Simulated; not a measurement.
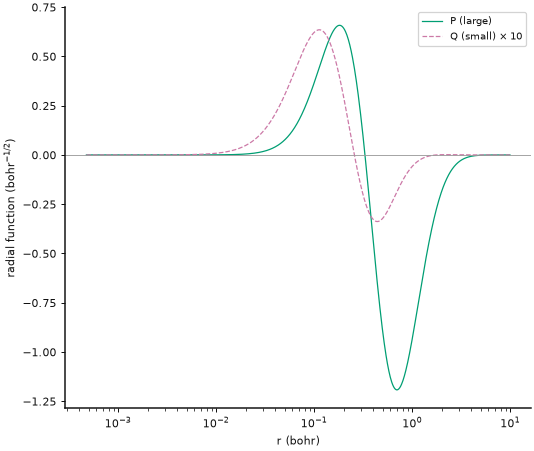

A free Sg atom; electrons: [Rn] 5f14 6d4 7s2 (6d3/2: 4). Level of theory: Dirac Kohn-Sham, revPBE, spin-unpolarised, spherical densities, finite nucleus. Computed with the in-house radial solver.

The plot shows the large and small radial components of one occupied spinor.

> Which spinor (n, l, j) is it?

It is 5f5/2. The spinor has κ = 3: the large component has l = 3 and 1 radial node (r = 0.329 bohr), the small one has l = 2. The small component carries 0.080 % of the norm; ⟨r⟩ = 0.854 bohr and the eigenvalue is −30.2 eV. The nodes of P give n − l − 1 and its extent picks the shell; Q has as many nodes as P for κ < 0 and one more for κ > 0.

Time and hardware: the run behind this took 0.29 s of wall time on one thread (processor not recorded).
